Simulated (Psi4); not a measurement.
## SiNH5: single-point calculation (part 1 of 2)

The run: single-point calculation of SiNH5 (Si(NH2)H3), multiplicity 3. Method and program: OMP2/aug-cc-pVDZ, UHF (Psi4 1.11).

The geometry is that of the parent species in another charge or spin state. The geometry comes from this level: GFN2-xTB.

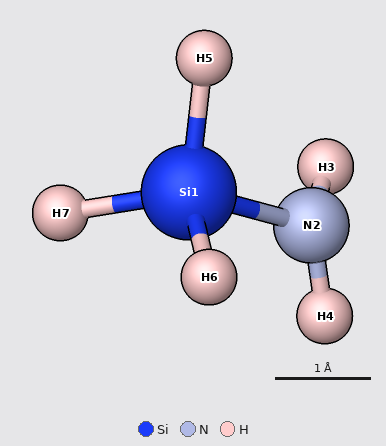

Figure 1. The input geometry (ball-and-stick view, seen at a tilt; atoms are numbered from 1 in the order of the input).

**The input (job.json)**
```
{
 "schema_name": "qcschema_input",
 "schema_version": 1,
 "molecule": {
  "schema_name": "qcschema_molecule",
  "schema_version": 2,
  "symbols": ["Si", "N", "H", "H", "H", "H", "H"],
  "geometry": [-0.00130391, 0.00449755, -1.29066405, 0.17132257, 0.33767516, 1.9436967, 1.33732138, -0.80916183, 2.91734029, -1.44310825, 0.58090181, 2.92123313, 2.62246743, -0.01874608, -2.1458596, -1.41336396, 2.20975124, -2.16581511, -1.27333526, -2.30491785, -2.17993137],
  "molecular_charge": 0,
  "molecular_multiplicity": 3,
  "fix_symmetry": "c1",
  "fix_com": true,
  "fix_orientation": true
 },
 "driver": "energy",
 "model": {
  "method": "omp2",
  "basis": "aug-cc-pVDZ"
 },
 "keywords": {
  "reference": "uhf",
  "puream": true,
  "e_convergence": 1e-09,
  "d_convergence": 1e-08,
  "scf_type": "pk",
  "num_frozen_docc": 6,
  "maxiter": 200
 }
}
```

Machine: 1 thread of Intel Xeon (Granite Rapids), 192 GiB of memory available, shared host.

Launched with:
```bash
psi4 --qcschema job.json -n 1 --memory 1600MB
```

**The program's output**
```
Psi4 1.11 release

  ==> Input QCSchema <==

--------------------------------------------------------------------------
{'id': None,
 'molecule': {'extras': {},
              'fix_com': True,
              'fix_orientation': True,
              'fix_symmetry': 'c1',
              'geometry': [-0.00130391, 0.00449755, -1.29066405, 0.17132257, 0.33767516, 1.9436967, 1.33732138,
                           -0.80916183, 2.91734029, -1.44310825, 0.58090181, 2.92123313, 2.62246743, -0.01874608,
                           -2.1458596, -1.41336396, 2.20975124, -2.16581511, -1.27333526, -2.30491785, -2.17993137],
              'molecular_charge': 0.0,
              'molecular_multiplicity': 3.0,
              'name': 'H5NSi',
              'provenance': {'creator': 'QCElemental',
                             'routine': 'qcelemental.molparse.from_schema',
                             'version': '0.51.2'},
              'schema_name': 'qcschema_molecule',
              'schema_version': 3,
              'symbols': ['Si', 'N', 'H', 'H', 'H', 'H', 'H'],
              'validated': True},
 'provenance': {'creator': 'QCElemental', 'routine': 'qcelemental.models.v1.results', 'version': '0.51.2'},
 'schema_name': 'qcschema_atomic_input',
 'schema_version': 2,
 'specification': {'driver': 'energy',
                   'extras': {},
                   'keywords': {'d_convergence': 1e-08,
                                'e_convergence': 1e-09,
                                'maxiter': 200,
                                'num_frozen_docc': 6,
                                'puream': True,
                                'reference': 'uhf',
                                'scf_type': 'pk'},
                   'model': {'basis': 'aug-cc-pVDZ', 'method': 'omp2'},
                   'program': '',
                   'protocols': {'error_correction': {'default_policy': True, 'policies': None},
                                 'native_files': 'none',
                                 'schema_name': 'qcschema_atomic_protocols',
                                 'stdout': True,
                                 'wavefunction': 'none'},
                   'schema_name': 'qcschema_atomic_specification'}}
--------------------------------------------------------------------------

   => Loading Basis Set <=

    Name: AUG-CC-PVDZ
    Role: ORBITAL
    Keyword: BASIS

         ---------------------------------------------------------
                                   SCF
                              UHF Reference
                        1 Threads,   1525 MiB Core
         ---------------------------------------------------------

  ==> Geometry <==

    Molecular point group: c1
    Full point group: C1

    Geometry (in Bohr), charge = 0, multiplicity = 3:

       Center              X                  Y                   Z               Mass
    ------------   -----------------  -----------------  -----------------  -----------------
         SI          -0.001303910000     0.004497550000    -1.290664050000    27.976926534650
         N            0.171322570000     0.337675160000     1.943696700000    14.003074004430
         H            1.337321380000    -0.809161830000     2.917340290000     1.007825032230
         H           -1.443108250000     0.580901810000     2.921233130000     1.007825032230
         H            2.622467430000    -0.018746080000    -2.145859600000     1.007825032230
         H           -1.413363960000     2.209751240000    -2.165815110000     1.007825032230
         H           -1.273335260000    -2.304917850000    -2.179931370000     1.007825032230

  Running in c1 symmetry.

  Rotational constants: A =      2.23282  B =      0.42090  C =      0.40890 [cm^-1]
  Rotational constants: A =  66938.14455  B =  12618.12097  C =  12258.47903 [MHz]
  Nuclear repulsion =   65.167404732323391

  Charge       = 0
  Multiplicity = 3
  Electrons    = 26
  Nalpha       = 14
  Nbeta        = 12

  ==> Algorithm <==

  SCF Algorithm Type is PK.
  DIIS enabled.
  MOM disabled.
  Fractional occupation disabled.
  Guess Type is SAD.
  Energy threshold   = 1.00e-09
  Density threshold  = 1.00e-08
  Integral threshold = 1.00e-12

  ==> Primary Basis <==

  Basis Set: AUG-CC-PVDZ
    Blend: AUG-CC-PVDZ
    Number of shells: 45
    Number of basis functions: 95
    Number of Cartesian functions: 99
    Spherical Harmonics?: true
    Max angular momentum: 2

  ==> Integral Setup <==

  Using in-core PK algorithm.
   Calculation information:
      Number of atoms:                   7
      Number of AO shells:              45
      Number of primitives:            113
      Number of atomic orbitals:        99
      Number of basis functions:        95

      Integral cutoff                 1.00e-12
      Number of threads:                 1

  Performing in-core PK
  Using 20798160 doubles for integral storage.
  We computed 536130 shell quartets total.
  Whereas there are 536130 unique shell quartets.

  ==> DiskJK: Disk-Based J/K Matrices <==

    J tasked:                  Yes
    K tasked:                  Yes
    wK tasked:                  No
    Memory [MiB]:             1144
    Schwarz Cutoff:          1E-12

  Minimum eigenvalue in the overlap matrix is 3.5606356617E-04.
  Reciprocal condition number of the overlap matrix is 3.7353170216E-05.
    Using symmetric orthogonalization.

  ==> Pre-Iterations <==

  SCF Guess: Superposition of Atomic Densities via on-the-fly atomic UHF (no occupation information).

   -------------------------
    Irrep   Nso     Nmo
   -------------------------
     A         95      95
   -------------------------
    Total      95      95
   -------------------------

  ==> Iterations <==

                        Total Energy        Delta E     RMS |[F,P]|

   @UHF iter SAD:  -345.69576320763480   -3.45696e+02   0.00000e+00
   @UHF iter   1:  -345.94384803802745   -2.48085e-01   4.42248e-03 ADIIS/DIIS
   @UHF iter   2:  -346.02791900982623   -8.40710e-02   3.50232e-03 ADIIS/DIIS
   @UHF iter   3:  -346.08575823273929   -5.78392e-02   8.19758e-04 ADIIS/DIIS
   @UHF iter   4:  -346.10851211984254   -2.27539e-02   5.70761e-04 ADIIS/DIIS
   @UHF iter   5:  -346.12354152881295   -1.50294e-02   3.09607e-04 ADIIS/DIIS
   @UHF iter   6:  -346.12794086444268   -4.39934e-03   1.60017e-04 ADIIS/DIIS
   @UHF iter   7:  -346.12925403637087   -1.31317e-03   6.98995e-05 DIIS
   @UHF iter   8:  -346.12946689225254   -2.12856e-04   3.53454e-05 DIIS
   @UHF iter   9:  -346.12948029908387   -1.34068e-05   1.66600e-05 DIIS
   @UHF iter  10:  -346.12949026395108   -9.96487e-06   3.95085e-06 DIIS
   @UHF iter  11:  -346.12949105338754   -7.89436e-07   1.83389e-06 DIIS
   @UHF iter  12:  -346.12949121268895   -1.59301e-07   9.52687e-07 DIIS
   @UHF iter  13:  -346.12949125144996   -3.87610e-08   2.26886e-07 DIIS
   @UHF iter  14:  -346.12949125321262   -1.76266e-09   9.75454e-08 DIIS
   @UHF iter  15:  -346.12949125358222   -3.69596e-10   4.77960e-08 DIIS
   @UHF iter  16:  -346.12949125370028   -1.18064e-10   2.23310e-08 DIIS
   @UHF iter  17:  -346.12949125373137   -3.10934e-11   9.39543e-09 DIIS
  Energy and wave function converged.

  ==> Post-Iterations <==

   @Spin Contamination Metric:   9.931426565E-03
   @S^2 Expected:                2.000000000E+00
   @S^2 Observed:                2.009931427E+00
   @S   Expected:                1.000000000E+00
   @S   Observed:                1.000000000E+00

    Orbital Energies [Eh]
    ---------------------

    Alpha Occupied:

       1A    -68.853120     2A    -15.747320     3A     -6.202713
       4A     -4.310729     5A     -4.307983     6A     -4.307637
       7A     -1.355296     8A     -0.841273     9A     -0.816980
      10A     -0.713630    11A     -0.664029    12A     -0.534454
      13A     -0.528291    14A     -0.140338

    Alpha Virtual:

      15A      0.027751    16A      0.029314    17A      0.040668
      18A      0.052824    19A      0.069093    20A      0.077250
      21A      0.078916    22A      0.110113    23A      0.129179
      24A      0.131242    25A      0.155159    26A      0.163633
      27A      0.170273    28A      0.180475    29A      0.196645
      30A      0.204347    31A      0.216615    32A      0.273424
      33A      0.274026    34A      0.288349    35A      0.337410
      36A      0.340728    37A      0.356834    38A      0.401810
      39A      0.409259    40A      0.418293    41A      0.433893
      42A      0.439677    43A      0.463614    44A      0.488395
      45A      0.490611    46A      0.505759    47A      0.511211
      48A      0.524600    49A      0.544517    50A      0.564121
      51A      0.590183    52A      0.606072    53A      0.612367
      54A      0.625675    55A      0.667001    56A      0.689259
      57A      0.697267    58A      0.752918    59A      0.800745
      60A      0.840763    61A      0.921903    62A      0.926350
      63A      0.963817    64A      0.974428    65A      1.006186
      66A      1.100351    67A      1.128833    68A      1.239867
      69A      1.251142    70A      1.280416    71A      1.385345
      72A      1.407385    73A      1.746349    74A      1.809806
      75A      1.814327    76A      1.888075    77A      1.917260
      78A      1.932899    79A      2.000991    80A      2.037328
      81A      2.067631    82A      2.100901    83A      2.142891
      84A      2.176823    85A      2.194253    86A      2.264121
      87A      2.280294    88A      2.311752    89A      2.387620
      90A      2.426743    91A      2.581252    92A      2.592306
      93A      2.749303    94A      3.157531    95A      3.393726

    Beta Occupied:

       1A    -68.853366     2A    -15.708128     3A     -6.203132
       4A     -4.310245     5A     -4.308728     6A     -4.308139
       7A     -1.222255     8A     -0.818686     9A     -0.786316
      10A     -0.643043    11A     -0.532918    12A     -0.529515

    Beta Virtual:

      13A     -0.054957    14A      0.027867    15A      0.037434
      16A      0.051433    17A      0.052178    18A      0.074061
      19A      0.079142    20A      0.083973    21A      0.084608
      22A      0.137560    23A      0.140315    24A      0.155895
      25A      0.166188    26A      0.192982    27A      0.195221
      28A      0.196462    29A      0.208809    30A      0.228527
      31A      0.249228    32A      0.291248    33A      0.292680
      34A      0.299211    35A      0.344735    36A      0.347615
      37A      0.364538    38A      0.407672    39A      0.427914
      40A      0.430431    41A      0.448393    42A      0.455479
      43A      0.488454    44A      0.495525    45A      0.506988
      46A      0.512733    47A      0.521835    48A      0.536548
      49A      0.553221    50A      0.576508    51A      0.613393
      52A      0.614830    53A      0.623952    54A      0.639026
      55A      0.673552    56A      0.718593    57A      0.722243
      58A      0.769694    59A      0.813488    60A      0.853529
      61A      0.926556    62A      0.941168    63A      0.975792
      64A      0.991896    65A      1.012855    66A      1.116044
      67A      1.143629    68A      1.257174    69A      1.263122
      70A      1.378244    71A      1.397050    72A      1.414023
      73A      1.749334    74A      1.819801    75A      1.824449
      76A      1.890987    77A      1.929795    78A      1.941386
      79A      2.011809    80A      2.044751    81A      2.073982
      82A      2.105193    83A      2.146808    84A      2.181203
      85A      2.217254    86A      2.280477    87A      2.294606
      88A      2.347444    89A      2.431219    90A      2.437339
      91A      2.647876    92A      2.663749    93A      2.774833
      94A      3.185949    95A      3.412638

    Final Occupation by Irrep:
              A
    DOCC [    12 ]
    SOCC [     2 ]
    NA   [    14 ]
    NB   [    12 ]

  @UHF Final Energy:  -346.12949125373137

   => Energetics <=

    Nuclear Repulsion Energy =             65.1674047323233907
    One-Electron Energy =                -605.0455235623546741
    Two-Electron Energy =                 193.7486275762999242
    Total Energy =                       -346.1294912537314303

  UHF NO Occupations:
  HONO-2 :   12  A 1.9973604
  HONO-1 :   13  A 1.0000000
  HONO-0 :   14  A 1.0000000
  LUNO+0 :   15  A 0.0026396
  LUNO+1 :   16  A 0.0011381
  LUNO+2 :   17  A 0.0005932
  LUNO+3 :   18  A 0.0004657

Computation Completed

Properties will be evaluated at   0.000000,   0.000000,   0.000000 [a0]

Properties computed using the SCF density matrix

 Multipole Moments:

 ------------------------------------------------------------------------------------
     Multipole            Electronic (a.u.)      Nuclear  (a.u.)        Total (a.u.)
 ------------------------------------------------------------------------------------

 L = 1.  Multiply by 2.5417464519 to convert [e a0] to [Debye]
 Dipole X            :         -0.8223970            1.0109846            0.1885876
 Dipole Y            :         -1.7274655            2.0845191            0.3570536
 Dipole Z            :          3.6851622           -5.1164525           -1.4312903
 Magnitude           :                                                    1.4871599

 ------------------------------------------------------------------------------------

	total time  =          3 seconds =       0.05 minutes
  Constructing Basis Sets for DFOCC...

   => Loading Basis Set <=

    Name: (AUG-CC-PVDZ AUX)
    Role: JKFIT
    Keyword: DF_BASIS_SCF

   => Loading Basis Set <=
```

Cost: the Psi4 run behind this (7 atoms in its input) needed 27 s of wall time on one thread of Intel Xeon 6975P-C (Granite Rapids). The machine was shared with other jobs, which can slow a run.
